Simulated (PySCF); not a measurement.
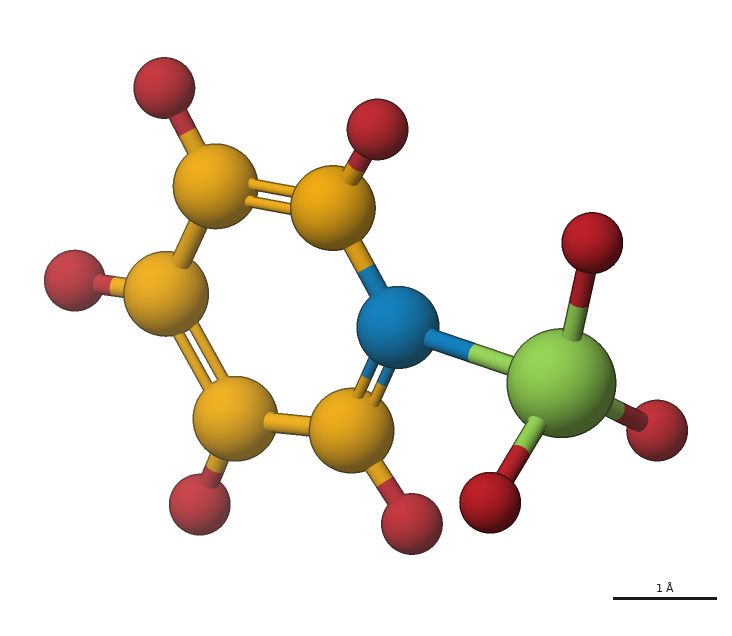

Rendered structure (ball-and-stick style). Double and triple bonds are drawn as two and three sticks. Colours: aluminium green, nitrogen blue, carbon orange, hydrogen red.

The geometry was computed by an optimisation with GFN2-xTB. No frequency run is at hand to confirm it as a minimum.

Count the atoms of each element.

Answer. C5H8AlN, 15 atoms: 5 carbon, 8 hydrogen, 1 aluminium and 1 nitrogen.

What is its SMILES?

Answer. [AlH3-][n+]1ccccc1

More results for the same structure follow; atom numbers are the same in all pictures, views and colours differ.

Geometry

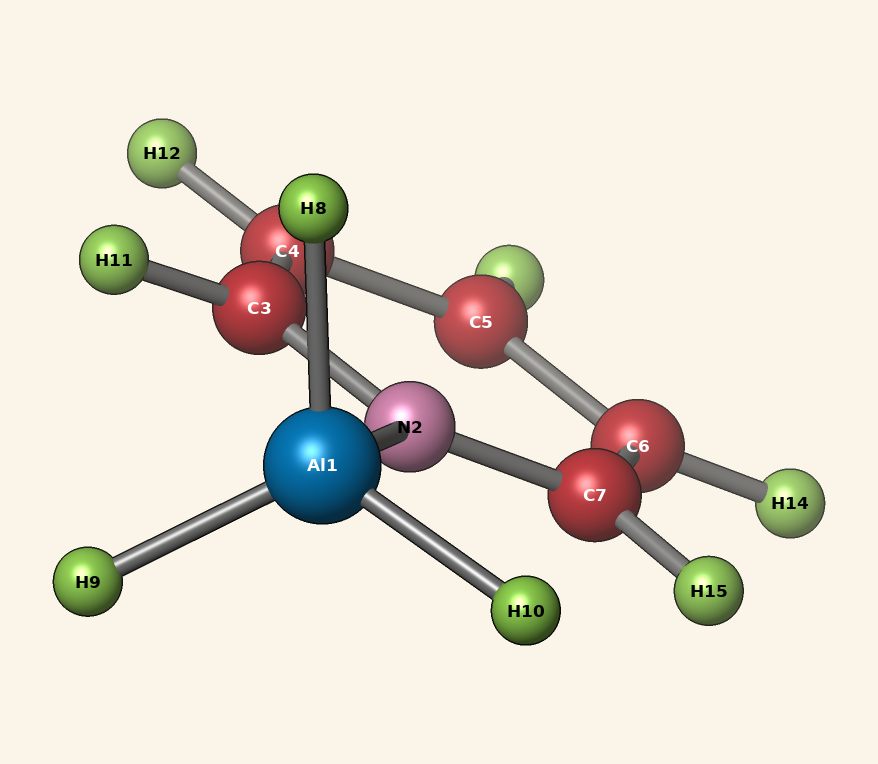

N2 lies behind Al1. The molecule seen a little off the Al1–N2 bond, Al1 in front. Distant atoms are faded towards the background colour. No frequency run is at hand to confirm it as a minimum.

What is the torsion angle H8–Al1–N2–C3? The sign is positive where the front bond must turn clockwise to cover the back bond.

Answer. −60°, synclinal (gauche).

Quadrupole coupling

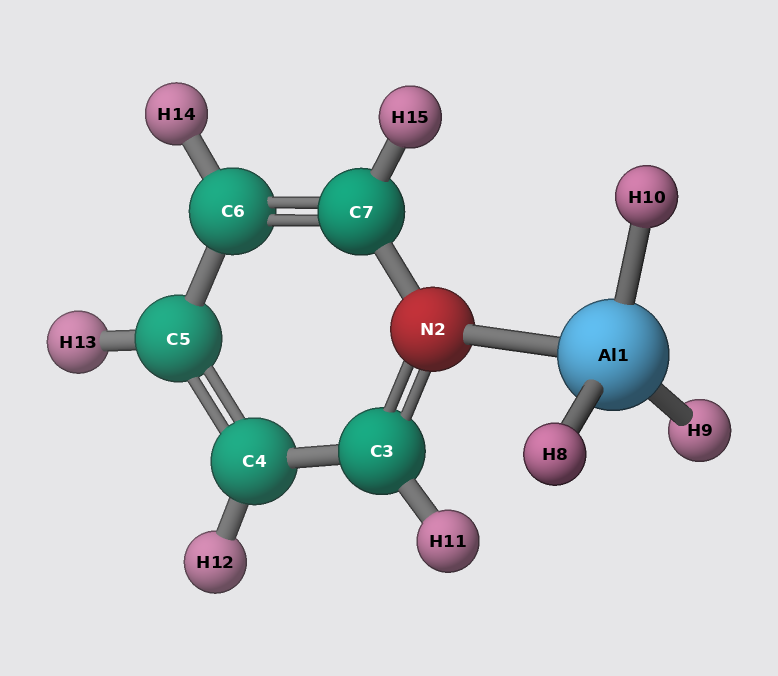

No frequency run is at hand to confirm it as a minimum. Electric field gradients from the ground-state density, PBE0/pcSseg-1 (PySCF 2.14.0), non-relativistic apart from any core potentials.

Give the largest field-gradient component, the quadrupole coupling constant and the asymmetry for 27Al at Al1 (Q = 146.6 mb), 14N at N2 (Q = 20.44 mb).

| atom | V_zz (a.u.) | e²qQ/h (MHz) | η |
| --- | --- | --- | --- |
| Al1 | 0.849 | 29.2 | 0.07 |
| N2 | −0.736 | −3.53 | 0.22 |

Dipole moment

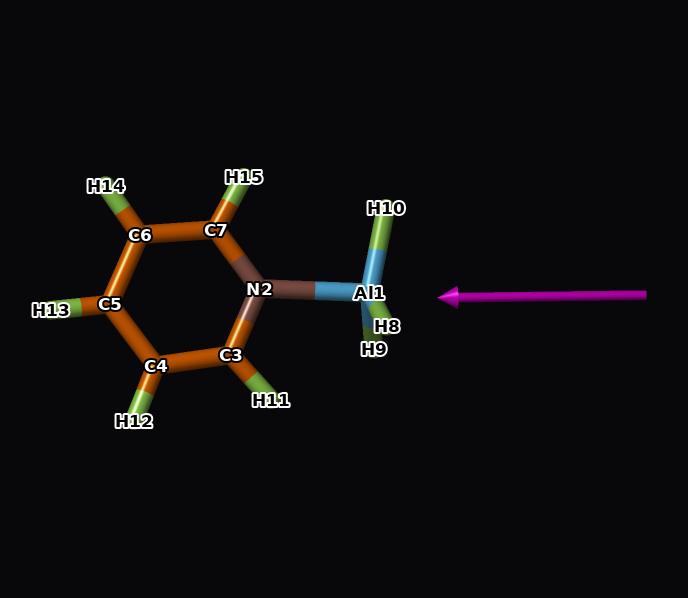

The arrow beside the molecule shows the direction of the dipole moment, from the negative to the positive end (its length means nothing). No frequency run is at hand to confirm it as a minimum. Level of theory: PBE0/pcSseg-1, gas phase (PySCF 2.14.0).

How large is the dipole moment?

Answer. 7.00 D; it points from the side of H9, H10 to the side of H13 (the outermost atoms at the two ends).

NMR shielding

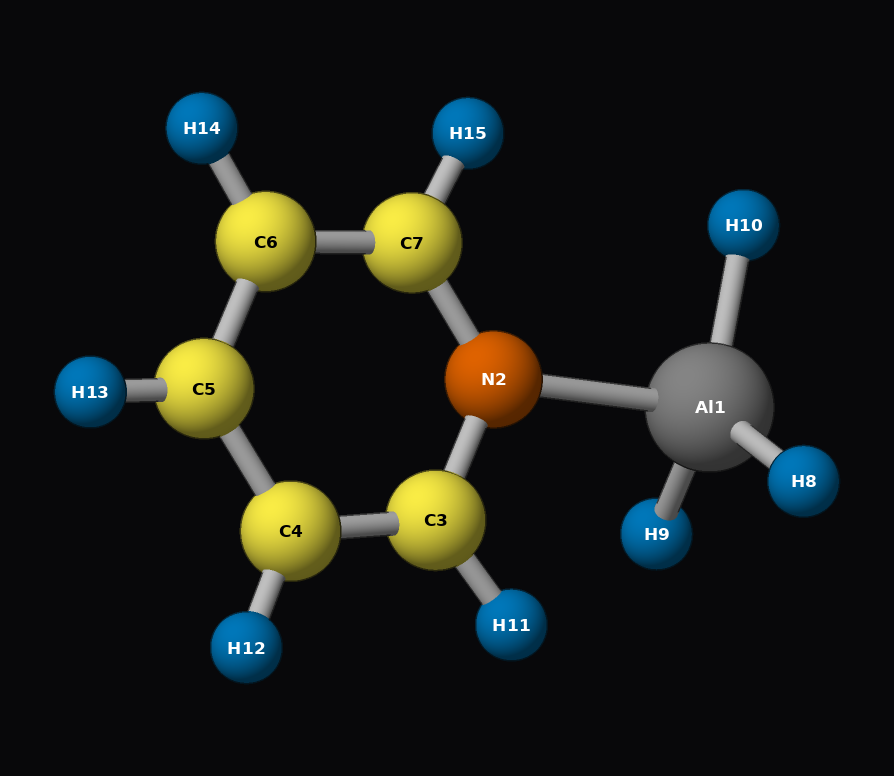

No frequency run is at hand to confirm it as a minimum. Properties computed with GIAO PBE0/pcSseg-1 NMR shielding, non-relativistic, gas phase (PySCF 2.14.0). Principal shieldings σ11 ≤ σ22 ≤ σ33, span Ω = σ33 − σ11, skew κ = 3(σiso − σ22)/Ω.

Give the shielding tensors of the Al atoms.

| atom | σ11 | σ22 | σ33 | σiso | Ω | κ |
| --- | --- | --- | --- | --- | --- | --- |
| Al1 | 388.7 | 417.5 | 443.2 | 416.5 | 54.5 | −0.05 |

Shieldings and span in ppm.

The geometry is semi-empirical. Around Al such bond lengths and angles can be off by a tenth of an ångström or more and by several degrees, and values that hang on the shape move with them.

The PBE0/pcSseg-1 NMR shielding run behind this (15 atoms in its input) took 22 s on one thread (processor not recorded).
